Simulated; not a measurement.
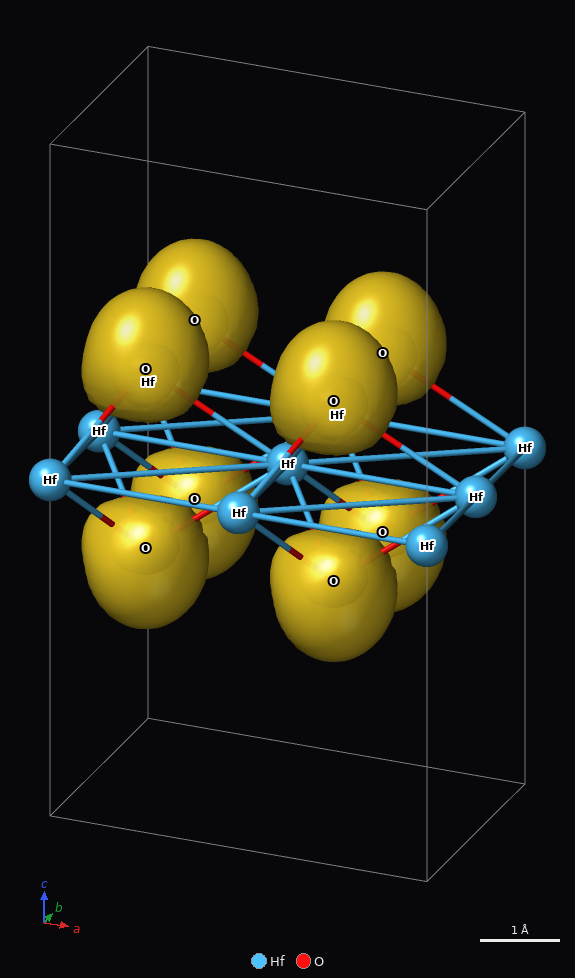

Figure 1: HfO$_{2}$ (slab). Isosurface of the ELF at 0.75 (yellow), seen slightly off an axis. Core shells and regions of very low density are left out. Sticks mark near contacts.

A point of a scan over the structure, not its minimum; PAW files of the earlier set (soft_1).

Computed with DFT PBE+D3(BJ), scalar-relativistic, plane waves, PAW.

Core electrons are frozen (PAW), and the valence fields are smoothed inside the atomic spheres.

```
Hf O
1.0
     3.19200    0.00000    0.00000
    -1.59600    2.76435    0.00000
     0.00000    0.00000   32.00000
Hf O
1 2
Direct
  0.00000 0.00000 0.50000
  0.33333 0.66667 0.53644
  0.33333 0.66667 0.46356
```

### What do the ELF domains correspond to?

The ELF exceeds this value in two regions wrapped around O (the valence shell of each), counted in one cell of 3 atoms. Counts are for one cell; the picture repeats the cell along the surface. Along the contacts the grid gives the following. Hf–O (2.18 Å): the ELF peaks at about 0.80 in the valence shell of O, 0.6 Å from its nucleus, and drops to about 0.20 between the two atoms: no localised pair shows between them. Hf–Hf (3.19 Å): the ELF is about 0.15 at the midpoint (no localised pair shows between them).

The PBE+D3(BJ) single point behind this (3 atoms in its input) took 22 s of wall time on one thread of Arm Neoverse V1, with a peak memory of 0.46 GiB. Launch command: `dft run input.yaml --threads 1 --pin off --max-ram 3072MiB --backend cpu --events-out ev --progress --plain --runs-dir out`. The host was shared with other jobs. The program was a development build.
